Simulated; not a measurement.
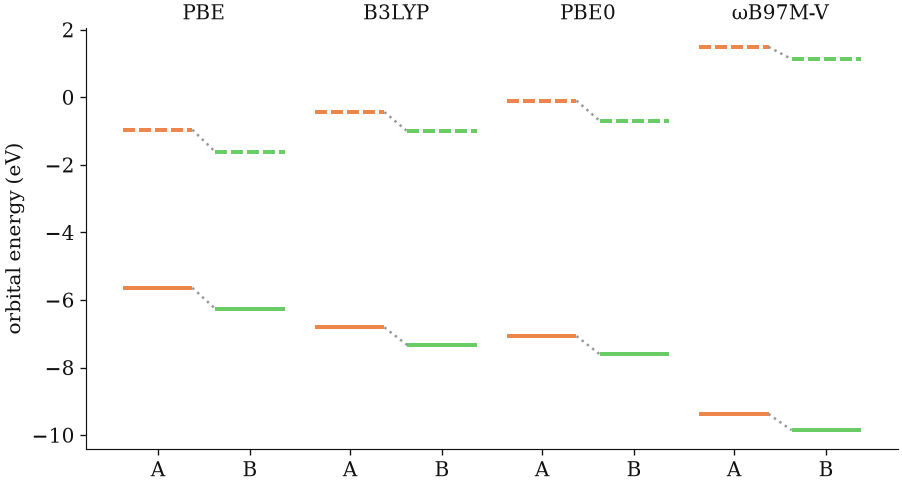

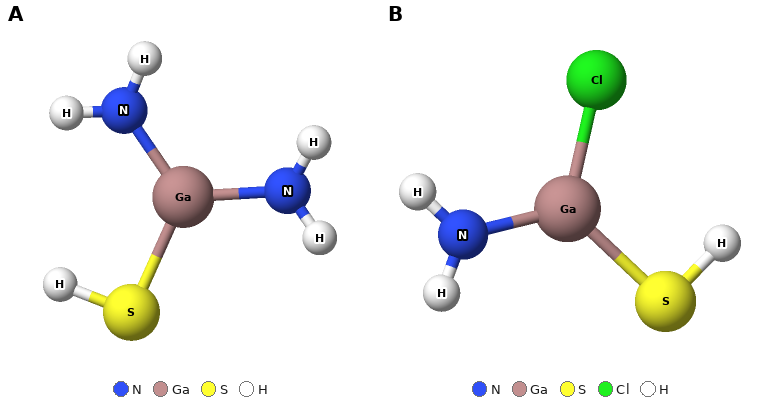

One change: A, GaN₂H₅S (SMILES [NH2][Ga]([NH2])[SH]), becomes B, GaNH₃SCl (SMILES [NH2][Ga]([SH])[Cl]). NH₂ on Ga is replaced by Cl. HOMO (solid) and LUMO (dashed) computed in def2-TZVPP at PBE0-D4/def2-TZVP geometries, both minima by their frequencies, gas phase. Empty levels above zero depend strongly on the basis.

Q: What does the change do to HOMO and LUMO?

A: PBE: the HOMO falls by 0.62 eV, the LUMO falls by 0.66 eV, and the separation goes from 4.68 to 4.65 eV. B3LYP: the HOMO falls by 0.53 eV, the LUMO falls by 0.58 eV, and the separation goes from 6.37 to 6.33 eV. PBE0: the HOMO falls by 0.53 eV, the LUMO falls by 0.59 eV, and the separation goes from 6.97 to 6.91 eV. ωB97M-V: the HOMO falls by 0.48 eV, the LUMO falls by 0.36 eV, and the separation goes from 10.87 to 10.98 eV.

Q: Do the functionals agree on the effect?

A: They agree on the direction for both levels; the HOMO shift lies between −0.62 and −0.48 eV and the LUMO shift between −0.66 and −0.36 eV, while the separations themselves differ by up to 6.3 eV between functionals.
